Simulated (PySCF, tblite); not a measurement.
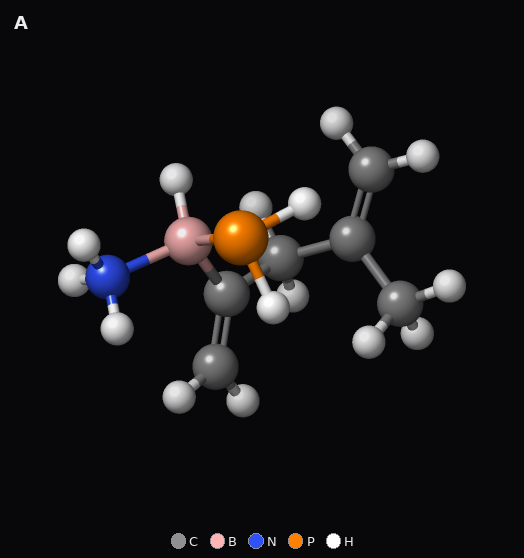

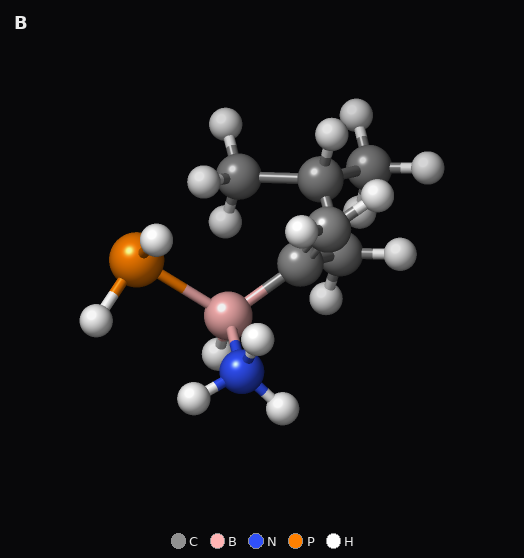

Two related species, optimised with GFN2-xTB; properties computed with PySCF 2.14.0. Both: charge 0, singlet.

What are A and B?

Answer. A is C6H15BNP (C=C(C)CC(=C)[B@@H-]([NH3+])P), B is C6H17BNP (C=C(CC(C)C)[B@@H-]([NH3+])P).

Compare them. With PBE0/pcSseg-1: dipole moment (D), HOMO–LUMO gap (eV), HOMO energy (Kohn–Sham orbital) (eV), shielding of N (ppm), Hirshfeld charge of N (e), IAO charge of N (e). With GFN2-xTB: mean N–B length (Å), mean N–H length (Å).

```tsv
quantity	A	B
dipole moment (D)	4.81	5.71
HOMO–LUMO gap (eV)	5.80	6.41
HOMO energy (Kohn–Sham orbital) (eV)	−5.82	−6.28
shielding of N (ppm)	212.5	197.2
Hirshfeld charge of N (e)	−0.08	−0.08
IAO charge of N (e)	−0.41	−0.41
mean N–B length (Å)	1.643	1.643
mean N–H length (Å)	1.016	1.017
```

Each is one conformer, and GFN2-xTB frequency runs at these geometries show minima.

The geometry is semi-empirical. Around B, P such bond lengths and angles can be off by a tenth of an ångström or more and by several degrees, and values that hang on the shape move with them.

Wall times with 24 to 26 atoms in the input: PBE0/pcSseg-1 NMR shielding in PySCF (2 runs), 1.7 to 1.9 min each. They ran on one thread of Arm Neoverse N1. The hosts were shared with other jobs.
